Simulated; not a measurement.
# Scatterers in a linear Cu chain, part 2 of 5

Wanted: T(E), conductance and thermopower of the chain with each of a few defects.

DFT PBEsol, plane waves, PAW; relaxation of a chain's period (the session's first sound run).

So far. Step 2 (Relaxation of atoms and period): The cell's length comes to 2.255 Å with no moment.

### Step 3. Bands of the perfect wire

This step: DFT PBEsol, plane waves, PAW; channels and complex bands of a perfect chain.

At the relaxed period the Bloch states of the perfect chain are found at each energy: those that move forward count the open channels, and those that decay describe how a disturbance dies away inside the wire itself. An energy step of 0.035 eV is under the 0.039 eV that the program asks for its thermal average at 300 K.

The input, input.yaml:

```yaml
crystal:
  lattice:
    - [7.5, 0.0, 0.0]
    - [0.0, 7.5, 0.0]
    - [0.0, 0.0, 2.2552922329]
  atoms:
    - { symbol: Cu, position: [0.5, 0.5, 0.0] }
kpoints:
  mp_grid: { grid: [1, 1, 36] }
scf:
  occupations: { method: fermi_dirac, width: 0.05 }
hamiltonian:
  xc: pbesol
output:
  transmission:
    e_range: [-2, 2]
    de: 0.035
    kmesh: [1, 1]
    reduced_basis: true
    leads: [[0, 0]]
```

On the command line:

```bash
> dft run input.yaml --threads 4 --pin off --max-ram 8192MiB --backend cpu --events-out ev --progress --plain --runs-dir out
```

Numbers of over 12 decimals in the logs are rounded to 6 here.

What it wrote:

```text
[...]
Crystal: 1 atoms, lattice volume = 126.860 Å³
Basis set: ecut = 420 eV, 2479 PW (Γ)
Bands: 14, of which v1, the nominal top of the filled ones, is band 10 counted from 1 (9 counted from 0)
Symmetry: 16 space group operations
[...]
k-points: 19 of 36
[...]
SCF iter   1: F=—  HF=-6586.388956 eV  |F-HF|=—  |Δ(HF+E_count)|=         —  Δρ=3.75e-3  dr2=8.49e-3  ethr=1.77e-3  ⟨swp⟩=5.2  Hψ=1497  notcnv=0
[...]
SCF iter   7: F=-6586.390820 eV  HF=-6586.390820 eV  |F-HF|=2.93e-9  |Δ(HF+E_count)|=   2.99e-8  Δρ=1.40e-6  dr2=1.34e-9  ethr=5.26e-10  ⟨swp⟩=4.6  Hψ=800  notcnv=0
SCF 1 converged in 7 iterations: F = -6586.390820 eV  dr2 = 1.34e-9
[...]
transmission: 3 of 18 steps passed
transmission: 6 of 18 steps passed
[...]
transmission: 18 of 18 steps passed
SCF converged after 7 iterations
Free energy (F): -6586.390820 eV
[...]
Internal energy: -6586.376601 eV  (E = F + TS)
E sigma→0 (E₀):  -6586.383711 eV
Entropy (-TS):   -0.014220 eV (-14.220 meV/atom)
Fermi energy:    -3.290405 eV
[...]
--- Band table (eV; the first three rows and the last of 19) ---
  k-point 0: bands = [... 6 lower, -4.2230, -4.2205, -3.3652, -3.3652, -0.2037, -0.2037, 1.5849, 2.9176]
  k-point 1: bands = [... 6 lower, -4.2198, -4.2173, -3.3875, -3.3875, -0.1681, -0.1681, 1.6067, 2.9397]
  k-point 2: bands = [... 6 lower, -4.2104, -4.2080, -3.4518, -3.4518, -0.0637, -0.0637, 1.6722, 3.0061]
  k-point 18: bands = [... 6 lower, -3.8088, -3.8083, -3.4271, 0.8687, 3.9496, 6.9543, 6.9543, 8.6377]
--- Transmission ---
  basis      : 497 plane waves across, 3 finite elements along
  points     : 1, standing for a mesh of 1 x 1
  filling    : by the input's occupations and mesh, since the crystals that have channels conduct as metals do. If one of these is a semiconductor, that mesh has misplaced its level
  energies   : 115 from -2.000000 to 1.990000 eV about the Fermi level, 0.035000 eV apart; the leads are filled to 0.000000 eV, and channels, transmission and decay are at -0.005000 eV
  crystal 0  : Cu1, at the sites [0, 0], period 2.2553 Å: whole cells are its period
    offset         : up to 0.0000 Å between an atom of the period and one for which it stands
    filled         : 47.9 meV over the level at which it is neutral
    channels       : 1.000000e0 a spin
    conductance    : 1.5287e14 S/m² at 300 K; may be off by some 0.0 % by where its bands' edges are placed, 39.9 % from the distance to neutral
```

Run time: 8.6 s. Hardware: 4 threads of Arm Neoverse V1, shared host; peak memory 0.42 GiB.

Numbers from this step:

* energy at zero smearing: -6586.3837 eV
* channels at the energy nearest the Fermi level, one spin: 1
* conductance of the lead as this run defines it: 1.110 G₀
* band gap: 0 eV

Open channels of the lead, one spin against energy, zero at the Fermi level:

```tsv
energy (eV)	open channels of the lead, one spin
-2.000	1
-1.510	3
-0.985	4
-0.495	4
-0.005	1
0.485	1
1.010	1
1.500	1
```

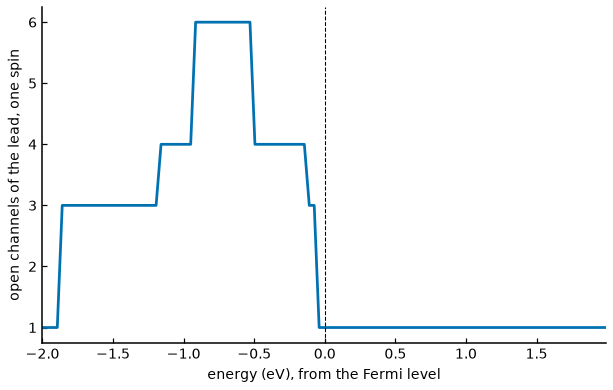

Open channels of the lead, one spin against energy.

The slowest values at each energy, most degenerate partners merged, listed up to 1.5 1/Å. Table of Im kz of the slowest decaying states by energy, zero at the Fermi level:

```tsv
energy (eV)	decay 1 (Å⁻¹)	decay 2 (Å⁻¹)	decay 3 (Å⁻¹)	decay 4 (Å⁻¹)
-2.000	0.270	0.649	1.10	1.11
-1.510	0.427	0.883	0.889	1.33
-0.985	0.308	0.316	1.28	1.28
-0.495	0.208	0.210	1.22	1.24
-0.005	0.134	0.237	0.856	0.856
0.485	0.335	0.506	1.10	1.10
1.010	0.401	0.667	1.04	1.14
1.500	0.408	0.773	0.968	1.11
```

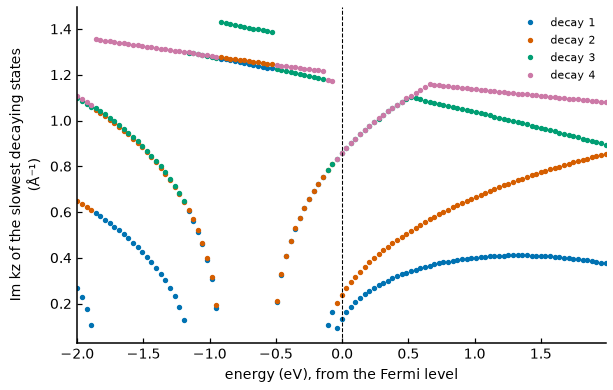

Im kz of the slowest decaying states, plotted against energy.

By hand: the program gives 1.5287 × 10^14 S/m² over the cell's cross-section of 56.25 Å² = 5.625 × 10^-19 m², so one cell conducts 8.599 × 10^-5 S. Divided by G0 = 2e²/h = 7.748 × 10^-5 S this is 1.11 G0, a resistance of 11.6 kΩ.

At the computed energy nearest the Fermi level there are 1 channel a spin, and the thermal average gives 1.11 G₀.

### Step 4. Relaxation of the scattering region, spin collinear, defect O placed at the side, top site

This step: DFT PBEsol, plane waves, PAW; relaxation of a junction in a chain, ends held.

System of this step: linear Cu chain, O placed at the side, top site. The cell holds 14 atoms: 13 Cu and 1 O. Its edges and angles: a = 7.500 Å, b = 7.500 Å, c = 29.319 Å, α = 90.0°, β = 90.0°, γ = 90.0°. Regions: held atoms, 7 atoms (7 Cu); free atoms, 7 atoms (6 Cu and 1 O). Vacuum lies along a and b. The structure's axis is c.

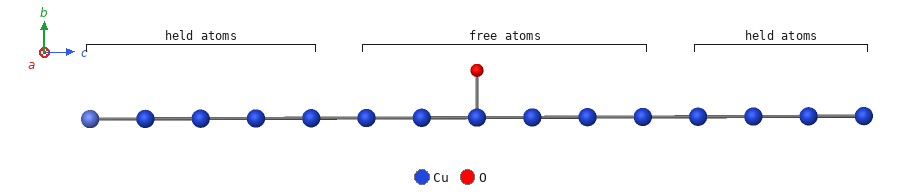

The cell of this step (copper blue, oxygen red). Some periodic images of atoms are drawn too.

7 atoms at the defect are free to relax, while 7 stay where the perfect chain has them, so that the ends still repeat as a lead.

The input, input.yaml:

```yaml
crystal:
  lattice:
    - [7.5, 0.0, 0.0]
    - [0.0, 7.5, 0.0]
    - [0.0, 0.0, 29.3187990277]
  atoms:
    - { symbol: Cu, position: [0.5, 0.5, 0.0] }
    - { symbol: Cu, position: [0.5, 0.5, 0.076923077] }
    - { symbol: Cu, position: [0.5, 0.5, 0.153846154] }
    - { symbol: Cu, position: [0.5, 0.5, 0.230769231] }
    - { symbol: Cu, position: [0.5, 0.5, 0.307692308] }
    - { symbol: Cu, position: [0.5, 0.5, 0.384615385] }
    - { symbol: Cu, position: [0.5, 0.5, 0.461538462] }
    - { symbol: Cu, position: [0.5, 0.5, 0.538461538] }
    - { symbol: Cu, position: [0.5, 0.5, 0.615384615] }
    - { symbol: Cu, position: [0.5, 0.5, 0.692307692] }
    - { symbol: Cu, position: [0.5, 0.5, 0.769230769] }
    - { symbol: Cu, position: [0.5, 0.5, 0.846153846] }
    - { symbol: Cu, position: [0.5, 0.5, 0.923076923] }
    - { symbol: O, position: [0.5, 0.75608, 0.461538462], spin: 0.3 }
magnetization:
  spin_polarized: true
kpoints:
  mp_grid: { grid: [1, 1, 3] }
scf:
  occupations: { method: fermi_dirac, width: 0.05 }
hamiltonian:
  xc: pbesol
relax:
  constraints: [{ sites: [0, 1, 2, 3, 10, 11, 12] }]
  f_tol: 0.03
  max_steps: 40
```

What it wrote:

```text
Warning: crystal.symmetry: narrowed to the stabiliser of the relax constraints — unitary ops 4 → 2; lowered at sites 3, 9 (the operations that carried what is held of a site onto what its image site leaves free; the constrained walk keeps no symmetry that its constraints do not admit)
[...]
Crystal: 14 atoms, lattice volume = 1649.182 Å³
Basis set: ecut = 420 eV, 32305 PW (Γ), exchange–correlation on 108×108×400 points (8 copies of the dense FFT grid, shifted against one another)
Bands: 152, of which v1, the nominal top of the filled ones, is band 127 counted from 1 (126 counted from 0)
Symmetry: 2 space group operations
k-points: 2 of 3 (time reversal used)
[...]
Starting moments: Σ|m| = 0.3 μB on 1 of 14 sites
[...]
SCF iter   1: F=—  HF=-86189.176318 eV  |F-HF|=—  |Δ(HF+E_count)|=         —  Δρ=3.61e-2 (↑3.46e-2 ↓3.61e-2)  dr2=6.49e1  dr2_m=5.90e-2  M=0.030 μB ∫|m|=0.084 μB  β_m=0.30  ethr=3.10e-3  ⟨swp⟩=7.0  Hψ=2484  notcnv=0  defer=16
[...]
SCF iter  18: F=—  HF=-86180.828685 eV  |F-HF|=—  |Δ(HF+E_count)|=   7.61e-2  Δρ=5.46e-3 (↑3.78e-3 ↓5.46e-3)  dr2=3.06e0  dr2_m=1.59e-2  M=1.420 μB ∫|m|=1.844 μB  β_m=0.30  ethr=1.18e-4  ⟨swp⟩=2.0  Hψ=943  notcnv=0  defer=66
[...]
spin-set hold released at iteration 18 (site moments' squared step at or under half its running peak, from the soft ceiling on): the magnetisation degrees of freedom join the quasi-Newton model from the next iteration; the mixer history was flushed
SCF iter  19: F=—  HF=-86180.735373 eV  |F-HF|=—  |Δ(HF+E_count)|=   9.33e-2  Δρ=2.56e-3 (↑2.56e-3 ↓2.38e-3)  dr2=9.90e-1  dr2_m=3.56e-3  M=1.387 μB ∫|m|=1.811 μB  β_m=0.46  ethr=1.18e-4  ⟨swp⟩=2.0  Hψ=955  notcnv=0  defer=66
[...]
SCF iter  39: F=-86180.806776 eV  HF=-86180.806776 eV  |F-HF|=2.09e-7  |Δ(HF+E_count)|=   3.57e-7  Δρ=3.15e-6 (↑2.54e-6 ↓3.15e-6)  dr2=2.86e-7  dr2_m=3.78e-8  M=0.633 μB ∫|m|=1.042 μB  ethr=1.99e-9  ⟨swp⟩=2.8  Hψ=1280  notcnv=0
SCF 1 converged in 39 iterations: F = -86180.806776 eV  dr2 = 2.86e-7
[...]
relax step   1: F+E_penalty+E_count = -86180.80677628 eV  Δ(F+E_penalty+E_count) = +0.000e0 eV  max|allowed force component| = 3.893e0 eV/Å  Δτ_max = 0.0000 Å  (39 SCF iters, dr2 threshold 2.25e-5 eV, accepted)
[...]
Starting moments: Σ|m| = 0.3 μB on 1 of 14 sites; this step starts from the density that it was given
[...]
SCF iter   1: F=—  HF=-86181.525542 eV  |F-HF|=—  |Δ(HF+E_count)|=         —  Δρ=5.82e-3 (↑3.19e-3 ↓5.82e-3)  dr2=1.06e0  dr2_m=9.53e-2  M=0.274 μB ∫|m|=0.703 μB  β_m=0.30  ethr=3.49e-4  ⟨swp⟩=1.0  Hψ=2022  notcnv=0  defer=64
eigensolver tolerance schedule calibrated: the retry pair's looser diagonalisation under-reported the residual by θ = 0.16 (0.17/decade); ethr = c·dr2/N_el runs at the constant in force after the calibration composes with the one it found (an armed cap, an earlier calibration), c = 3.4e-2
[...]
SCF iter   2: F=—  HF=-86182.044929 eV  |F-HF|=—  |Δ(HF+E_count)|=   5.19e-1  Δρ=1.43e-2 (↑6.19e-3 ↓1.43e-2)  dr2=2.08e1  dr2_m=4.21e-1  M=1.099 μB ∫|m|=1.474 μB  β_m=0.10  ethr=1.40e-4  ⟨swp⟩=3.5  Hψ=905  notcnv=0  defer=64  recentre
[...]
SCF iter  31: F=-86181.455398 eV  HF=-86181.455397 eV  |F-HF|=6.94e-7  |Δ(HF+E_count)|=   9.63e-7  Δρ=5.20e-6 (↑3.92e-6 ↓5.20e-6)  dr2=8.97e-7  dr2_m=1.40e-7  M=0.313 μB ∫|m|=0.408 μB  ethr=1.50e-10  ⟨swp⟩=1.0  Hψ=1467  notcnv=0
SCF 2 converged in 31 iterations: F = -86181.455398 eV  dr2 = 8.97e-7
[...]
relax step   2: F+E_penalty+E_count = -86181.45539768 eV  Δ(F+E_penalty+E_count) = -6.486e-1 eV  max|allowed force component| = 3.169e0 eV/Å  Δτ_max = 0.1947 Å  (31 SCF iters, dr2 threshold 1.00e-4 eV, accepted)
[...]
SCF iter  17: F=-86181.881610 eV  HF=-86181.881603 eV  |F-HF|=7.21e-6  |Δ(HF+E_count)|=   3.09e-5  Δρ=4.60e-5 (↑4.38e-5 ↓4.60e-5)  dr2=4.94e-5  dr2_m=2.30e-5  M=0.150 μB ∫|m|=0.168 μB  ethr=3.95e-8  ⟨swp⟩=2.0  Hψ=1589  notcnv=0
smearing (spin ↑): bands 125 to 126 share 1.759 electrons (they would hold 1.575 with every lower band full and every higher one empty; bands counted from 0; each is filled to between 0.8740 and 0.8922 of a full level; at each k-point the levels lie within 4.7e-3 eV, against a smearing width of 0.0500 eV). The entropy term TS of this state is 0.1739 eV
smearing (spin ↓): bands 125 to 126 share 1.665 electrons (they would hold 1.425 with every lower band full and every higher one empty; bands counted from 0; each is filled to between 0.8179 and 0.8445 of a full level; at each k-point the levels lie within 7.1e-3 eV, against a smearing width of 0.0500 eV). The entropy term TS of this state is 0.1739 eV
SCF 3 converged in 17 iterations: F = -86181.881610 eV  dr2 = 4.94e-5
relax step   3: F+E_penalty+E_count = -86181.88160979 eV  Δ(F+E_penalty+E_count) = -4.262e-1 eV  max|allowed force component| = 2.066e0 eV/Å  Δτ_max = 0.1944 Å  (17 SCF iters, dr2 threshold 1.00e-4 eV, accepted)
[... from here on, the SCF cycles and remarks between the steps are left out ...]
relax step   4: F+E_penalty+E_count = -86182.42245500 eV  Δ(F+E_penalty+E_count) = -5.408e-1 eV  max|allowed force component| = 1.545e0 eV/Å  Δτ_max = 0.1947 Å  (29 SCF iters, dr2 threshold 1.00e-4 eV, accepted)
relax step   5: F+E_penalty+E_count = -86182.97449176 eV  Δ(F+E_penalty+E_count) = -5.520e-1 eV  max|allowed force component| = 1.248e0 eV/Å  Δτ_max = 0.1972 Å  (17 SCF iters, dr2 threshold 1.00e-4 eV, accepted)
relax step   6: F+E_penalty+E_count = -86183.44435764 eV  Δ(F+E_penalty+E_count) = -4.699e-1 eV  max|allowed force component| = 6.272e-1 eV/Å  Δτ_max = 0.1912 Å  (16 SCF iters, dr2 threshold 1.00e-4 eV, accepted)
relax step   7: F+E_penalty+E_count = -86183.64663605 eV  Δ(F+E_penalty+E_count) = -2.023e-1 eV  max|allowed force component| = 4.657e-1 eV/Å  Δτ_max = 0.1945 Å  (12 SCF iters, dr2 threshold 9.94e-5 eV, accepted)
relax step   8: F+E_penalty+E_count = -86183.69883532 eV  Δ(F+E_penalty+E_count) = -5.220e-2 eV  max|allowed force component| = 6.917e-2 eV/Å  Δτ_max = 0.1947 Å  (17 SCF iters, dr2 threshold 5.48e-5 eV, accepted)
relax step   9: F+E_penalty+E_count = -86183.71607973 eV  Δ(F+E_penalty+E_count) = -1.724e-2 eV  max|allowed force component| = 6.697e-2 eV/Å  Δτ_max = 0.1921 Å  (26 SCF iters, accepted)
relax step  10: F+E_penalty+E_count = -86183.72512961 eV  Δ(F+E_penalty+E_count) = -9.050e-3 eV  max|allowed force component| = 3.421e-2 eV/Å  Δτ_max = 0.1951 Å  (19 SCF iters, accepted)
SCF iter   1: F=—  HF=-86183.764034 eV  |F-HF|=—  |Δ(HF+E_count)|=         —  Δρ=2.14e-3 (↑2.04e-3 ↓2.14e-3)  dr2=1.74e-1  dr2_m=2.32e-3  M=0.000 μB ∫|m|=0.011 μB  β_m=0.30  ethr=1.44e-3  ⟨swp⟩=3.5  Hψ=1266  notcnv=0  defer=66
[...]
SCF iter  25: F=-86183.726727 eV  HF=-86183.726727 eV  |F-HF|=2.23e-8  |Δ(HF+E_count)|=   8.62e-8  Δρ=4.42e-7 (↑4.42e-7 ↓3.80e-7)  dr2=2.51e-8  dr2_m=5.27e-11  M=-0.000 μB ∫|m|=0.000 μB  ethr=3.95e-11  ⟨swp⟩=2.0  Hψ=1364  notcnv=0
[...]
SCF 11 converged in 25 iterations: F = -86183.726727 eV  dr2 = 2.51e-8
relax step  11: F+E_penalty+E_count = -86183.72672736 eV  Δ(F+E_penalty+E_count) = -1.598e-3 eV  max|allowed force component| = 2.977e-2 eV/Å  Δτ_max = 0.1030 Å  (25 SCF iters, accepted)
SCF converged after 25 iterations
Magnetization: -0.0001 μB (126.4999 up, 126.5001 down)
Absolute magnetization: 0.0001 μB (∫|ρ↑−ρ↓|, with the PAW one-centre terms)
[...]
Per-site moments (μB) at R_I (Å): [(-1.9429051804455965e-5, 0.930308), (-1.7552635862953153e-5, 0.930308), (-1.581938203290076e-5, 0.930308), (-8.510849112526984e-6, 0.930308), (-2.48563350502631e-6, 0.991889), (-5.288771461956493e-8, 0.770715), (3.519527555371744e-7, 0.735963), (1.9475154859574207e-7, 0.770422), (-1.3095653274912052e-6, 0.989103), (-4.7774889620993375e-6, 1.015256), (-1.3704584977284114e-5, 0.930308), (-1.662401978858487e-5, 0.930308), (-1.9273262043956988e-5, 0.930308), (6.813210294608919e-7, 0.735963)]
Free energy (F): -86183.726727 eV
[...]
Internal energy: -86183.561096 eV  (E = F + TS)
E sigma→0 (E₀):  -86183.643912 eV
Entropy (-TS):   -0.165631 eV (-11.831 meV/atom)
Fermi energy:    -3.189703 eV
[...]
--- Forces (eV/Å), atoms counted from 1 ---
  atom   1  Cu     0.00000000    -0.00389598     0.07699497
  atom   2  Cu     0.00000000    -0.01445604    -0.08219225
  atom   3  Cu     0.00000000    -0.00622407     0.12419847
  atom   4  Cu     0.00000000     0.02000755     0.79620927
  atom   5  Cu     0.00000000     0.00776671    -0.00899562
  atom   6  Cu     0.00000000     0.00401558    -0.00024519
  atom   7  Cu     0.00000000     0.02186145    -0.00940249
  atom   8  Cu     0.00000000     0.00661596    -0.00437993
  atom   9  Cu     0.00000000    -0.01024025    -0.00585576
  atom  10  Cu     0.00000000     0.00490746     0.01665320
  atom  11  Cu     0.00000000    -0.01132240    -0.85096390
  atom  12  Cu     0.00000000     0.00708344     0.01941049
  atom  13  Cu     0.00000000     0.00369247    -0.06599852
  atom  14  O      0.00000000    -0.02977004    -0.00541567
  max |Σ_I F_I| component: 4.18e-5 eV/Å
--- Relaxed structure (11 steps of the walk, 11 accepted, 0 SCFs on fresh bases) ---
  F+E_penalty+E_count = -86183.72672736 eV   max|allowed force component| = 2.977e-2 eV/Å
  atoms:
    - { symbol: Cu, position: [0.5, 0.5, 7.142856246953956e-11] }
    - { symbol: Cu, position: [0.5, 0.5, 0.076923] }
    - { symbol: Cu, position: [0.5, 0.5, 0.153846] }
    - { symbol: Cu, position: [0.5, 0.5, 0.230769] }
    - { symbol: Cu, position: [0.5, 0.443357, 0.316109] }
    - { symbol: Cu, position: [0.5, 0.507444, 0.396468] }
    - { symbol: Cu, position: [0.5, 0.302149, 0.460801] }
    - { symbol: Cu, position: [0.5, 0.515450, 0.523042] }
    - { symbol: Cu, position: [0.5, 0.446240, 0.602887] }
    - { symbol: Cu, position: [0.5, 0.514336, 0.685007] }
    - { symbol: Cu, position: [0.5, 0.5, 0.769231] }
    - { symbol: Cu, position: [0.5, 0.5, 0.846154] }
    - { symbol: Cu, position: [0.5, 0.5, 0.923077] }
    - { symbol: O, position: [0.5, 0.539994, 0.459649] }
```

Run time: 14 min. Hardware: 4 threads; peak memory 3.8 GiB.

The steps of the relaxation:

```tsv
step	energy less that of the first step (eV)	largest force component (eV/Å)
1	0.0000	3.8933
2	-0.6486	3.1692
3	-1.0748	2.0656
4	-1.6157	1.5448
5	-2.1677	1.2475
6	-2.6376	0.6272
7	-2.8399	0.4657
8	-2.8921	0.0692
9	-2.9093	0.0670
10	-2.9184	0.0342
11	-2.9200	0.0298
```

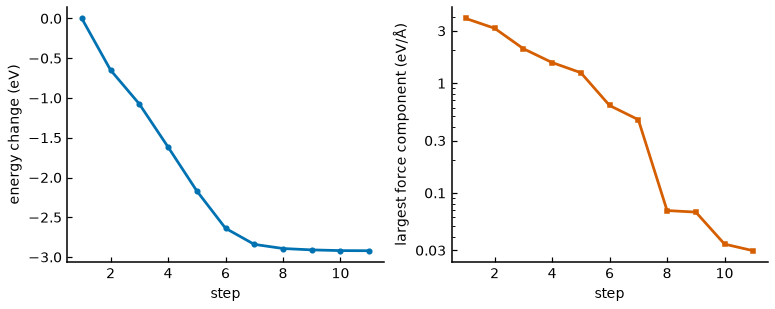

Energy and largest force along the relaxation.

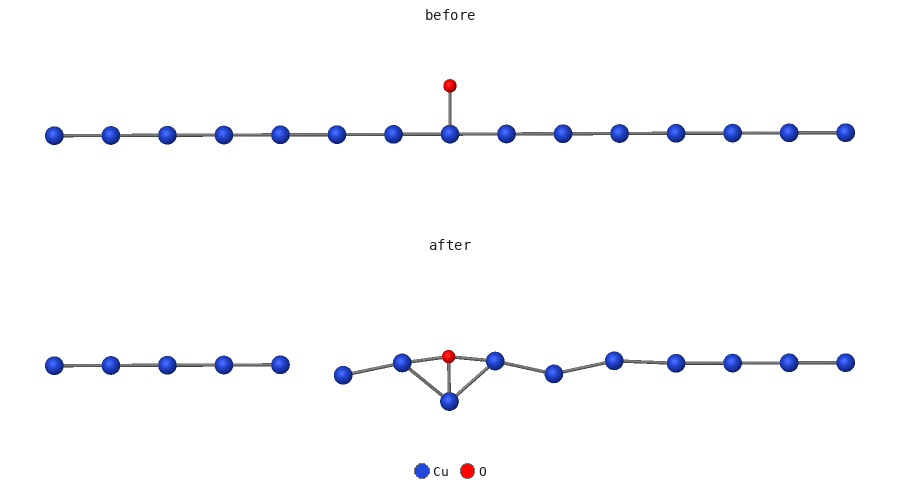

The structure before and after the relaxation, drawn at the same scale.

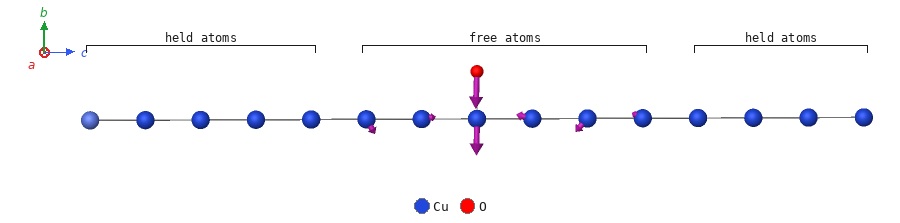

Displacements in the relaxation, scaled; the longest in the cell stands for 1.62 Å. Some periodic images of atoms are drawn too.

The atoms that moved most (Å):

```tsv
atom	dx	dy	dz	length
O14	0.000	-1.621	-0.055	1.622
Cu7	0.000	-1.484	-0.022	1.484
Cu9	0.000	-0.403	-0.366	0.545
Cu5	0.000	-0.425	0.247	0.491
Cu8	0.000	0.116	-0.452	0.467
Cu6	0.000	0.056	0.348	0.352
Cu10	0.000	0.108	-0.214	0.240
```

This step gave:

```yaml
energy_at_zero_smearing: -86183.6439 eV
```

The largest force component on a free atom ends at 0.030 eV/Å, under the limit of 0.03. O ends nearest to Cu at 1.78 Å, Cu at 1.87 Å and Cu at 1.87 Å. 4 atoms of the wire itself, hydrogen apart, moved by over 0.45 Å, up to 1.48 Å.

(Continued in part 3 of 5.)

[Logs are printed without paths, hosts, clocks, repeated set-up lines and the standing remarks that a program may print on its own settings, such as how far it seeks lower states.]

[Hosts, paths, dates, database ids (printed as entryN), source tags and the programs' standing remarks are cut or masked in the printed files.]
